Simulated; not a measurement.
**F2H4O2Si2···HCl···H2O: density, localisation and related maps**

```xyz
15

Si   -1.6584   -0.0579   -0.1417
O    -0.1584   -0.1062   -0.7708
Si    0.5824    0.5010   -2.1339
F    -2.5533   -1.1242   -0.8739
F    -2.2654    1.3616   -0.4726
O    -1.6635   -0.4105    1.4161
H     1.2402    0.1730    2.2765
Cl    0.6116    1.0579    3.0625
H     1.1191   -0.8118    0.4614
O     1.7634   -0.8890    1.1845
H     0.9606    1.9123   -1.8950
H     1.7874   -0.3298   -2.3563
H    -0.3466    0.3987   -3.2840
H    -1.1469    0.1251    2.0396
H     1.7277   -1.8003    1.4878
```

The reactant side of a reaction path; geometry: PBE0-D4/def2-TZVP.

Theory: RKS PBE0-D4/def2-TZVPP.

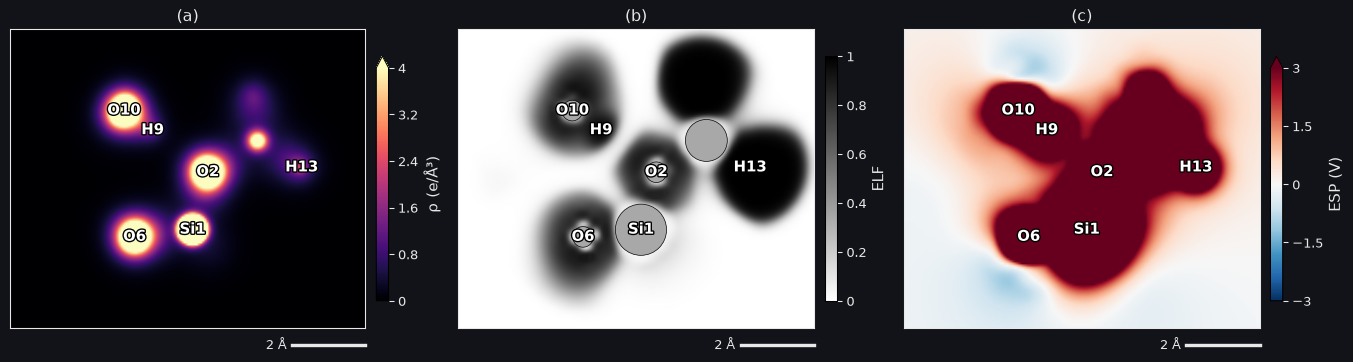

Figure 1. (a) electron density; (b) electron localisation function; (c) molecular electrostatic potential on the plane of atoms O2, Si1 and O6. Grey discs cover the atomic cores in the ELF map.

Question: Read the bonding off the picture.

Answer: The plane passes through Si, O and H nuclei.
Si–O (1.60 Å): the density is about 1.3 e/Å³ at the midpoint; the ELF peaks at about 0.90 between the atoms; a short, strongly polar bond.
O–H (0.97 Å): ρ is about 3.8 e/Å³ halfway; the ELF climbs to about 1 towards the hydrogen, as it does in any bond to H; an ordinary covalent bond to hydrogen.
The ELF also peaks beside O6 and O10, away from the bonds: lone-pair regions.
Outside the dense part of the complex the potential is most negative (−1.1 V) near O6.

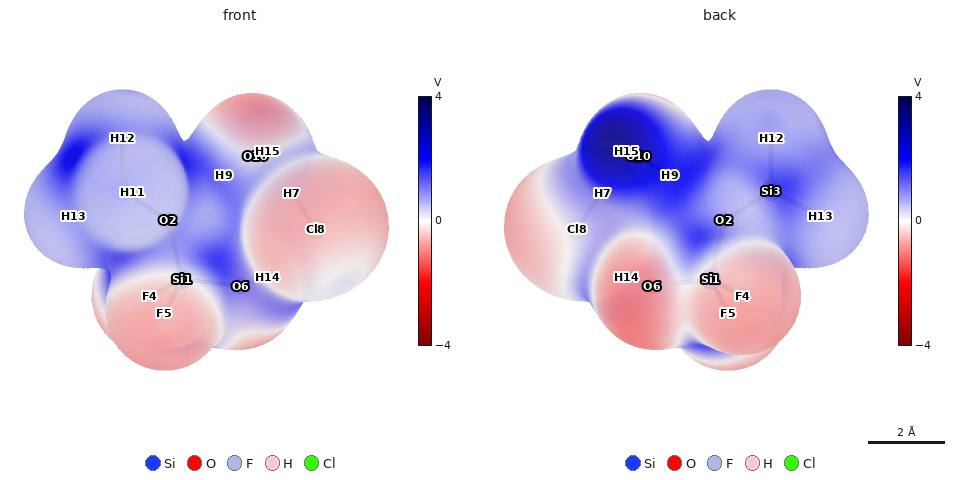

Figure 2. The electrostatic potential painted on the density surface at 0.002 e/bohr³, seen from the front and from behind; red is negative and blue positive.

Question: Which sites attract a positive test charge, and which a negative one?

Answer: A positive charge is drawn to the negative regions and a negative charge to the positive ones. The most negative region (about −1.0 V) lies over O6, the most positive (about +3.1 V) over H15. O6 is a likely acceptor of a hydrogen bond.

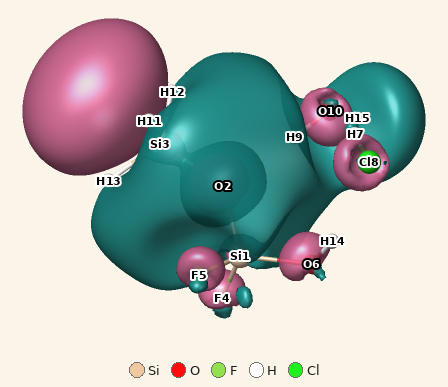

Figure 3. The LUMO at ±0.05 Å⁻³ᐟ² (teal and pink are the two phases), seen at a tilt.

Question: What is the character of this orbital?

Answer: It lies mainly on Si3 (about 45 %), Si1 (about 10 %) and O2 (about 10 %). Its energy is −0.56 eV.

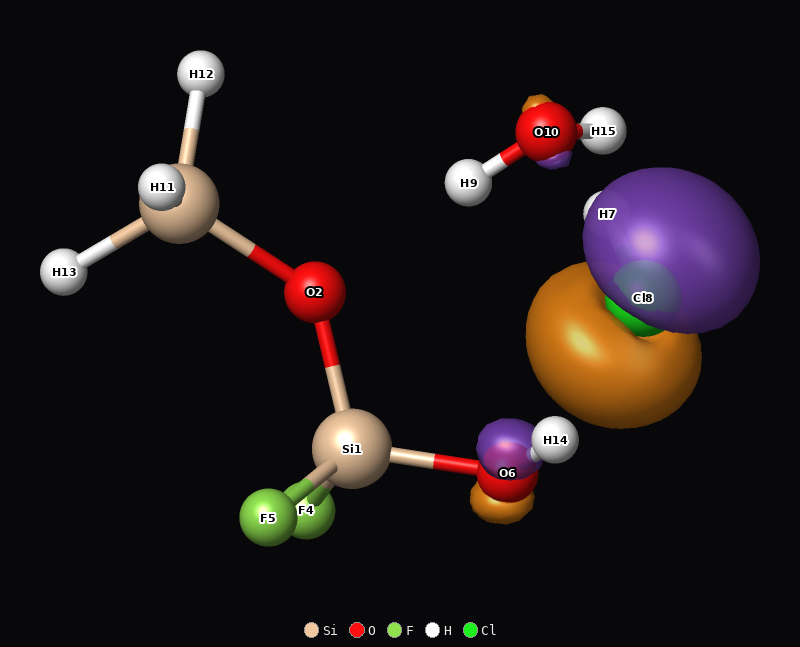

Figure 4. The HOMO−1 at ±0.2 Å⁻³ᐟ² (orange and purple are the two phases), seen at a tilt.

Question: Describe this orbital and give its energy.

Answer: It lies mainly on Cl8 (about 85 %); largely a lone pair of Cl8. Its energy is −9.27 eV.

Run time: the PBE0-D4/def2-TZVPP run behind this (15 atoms in its input) took 7.5 s of wall time on one NVIDIA H100 GPU, with 4 threads of AMD EPYC 7R13. The command was `dft run in.yaml --threads 4 --pin off --events-out ev --progress --plain --max-ram 66560MiB --backend cuda --devices 0, --max-vram 37GiB`. The host and GPU were shared, so the time is rough. The program was a development build.
